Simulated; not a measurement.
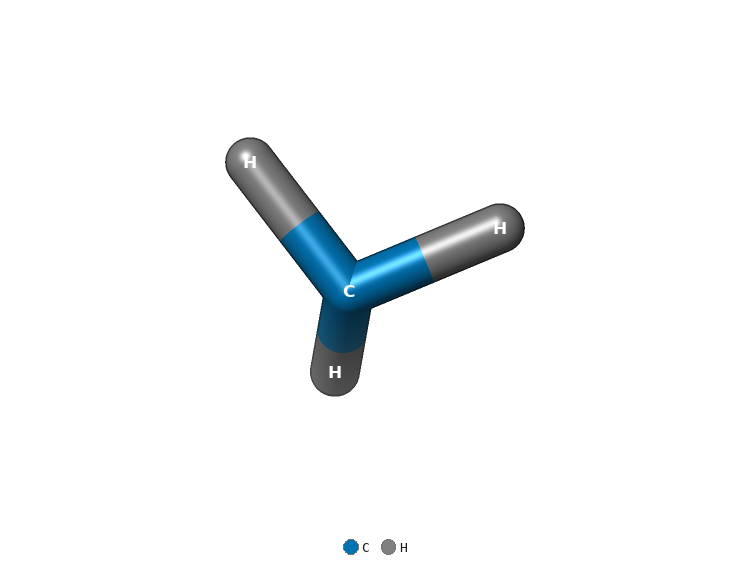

Starting geometry of the run.

The calculation was set up as follows.

```yaml
crystal:
  periodic: [false, false, false]
  atoms:
    - {symbol: C, position_ang: [-0.146274, -0.155199, 0.261091]}
    - {symbol: H, position_ang: [0.134534, 0.900177, 0.465352]}
    - {symbol: H, position_ang: [-0.783419, -0.107390, -0.647839]}
    - {symbol: H, position_ang: [0.795158, -0.637588, -0.078615]}
basis:
  gaussian: {orbitals: "6-31G*"}
total_charge: -1
hamiltonian: {xc: {name: BLYP}, dispersion: d3bj}
md: {timestep: 1 fs, n_steps: 20, ensemble: nve, temperature: 500, initial_velocities: maxwell_boltzmann, seed: 388}
```

It was started with:

```sh
dft run in.yaml --threads 2 --pin off --events-out ev --progress --plain --max-ram 20480MiB --backend cpu
```

What the program printed (its end):

```
mean field -1081.61194112 eV, -39.7485056932 hartree, gradient 6.3e-6 eV, S^2 0.000000; 1 other end points of the search recorded, 0 dependent functions left out
the calculation of the forces begins
reference -1081.61217081 eV, -39.7485141340 hartree; 5, 5 occupied and 16, 16 virtual orbitals, 262 factors
md step    20: t =    20.00 fs  T =   360.2 K  F+E_penalty+E_count = -1081.65961506 eV  E_kin = 0.093116 eV  conserved = -1081.56649945 eV  (18 SCF iters, 3 dispersion substeps)
Total energy: -1081.65984475 eV, -39.7502661191 hartree
Atom 0 at    -0.164492    -0.175773     0.292304 Å, force     0.928983     1.027515    -1.328182 eV/Å
Atom 1 at     0.196798     0.974523     0.317326 Å, force    -0.229504    -0.800578     0.330472 eV/Å
Atom 2 at    -0.703372    -0.008824    -0.755429 Å, force     0.103997    -0.375238     0.555950 eV/Å
Atom 3 at     0.869925    -0.565341    -0.194920 Å, force    -0.803476     0.148301     0.441759 eV/Å
Dipole moment:     0.121730     0.133340    -0.235293 e Å
```

The run converged.

Cost: the calculation behind this (4 atoms in its input) took 2.8 s of wall time on 2 threads of AMD EPYC 7R13. The host was shared, and the program was a development build.
